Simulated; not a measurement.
# States layer by layer in Sc/Ir(111)

The density of states of Sc/Ir(111), projected onto the atoms of each layer (PBE-D3(BJ), 7 × 7 k-points in the plane). Symbols along the top name the layers, the dashed line is the Fermi level. The brightest or darkest 1 % of values share one colour.

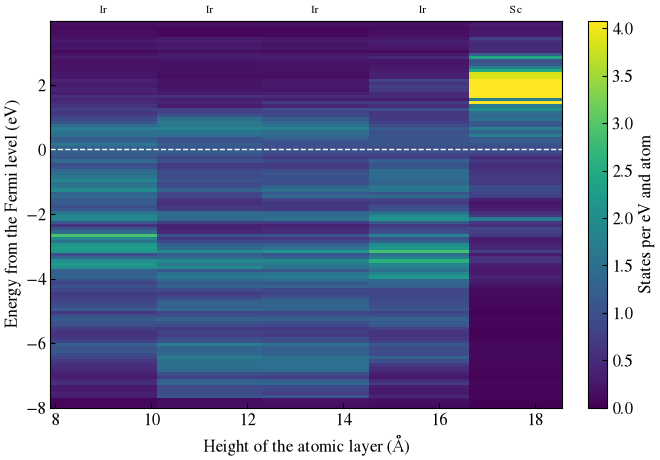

Within 1 eV of the Fermi level the Ir layer at 9.0 Å has the most states, 1.33 per eV and atom, and the Sc layer at 17.6 Å (one atom a cell, where full layers have four) the fewest, 0.98. There is one Sc atom to 25.5 Å² of surface. Sc sits on the upper face alone, in fcc hollows; whether it would rather sit elsewhere isn't told here. The lower face is bare. Spin–orbit coupling is left out.

Values given without a source come from calculations.

Measured cost: 4.6 min on 4 threads of Arm Neoverse V2, shared host (relaxation of atoms and DOS, PBE-D3(BJ), ScIr16, 17 atoms, k-mesh 7×7×1, cutoff 420 eV).
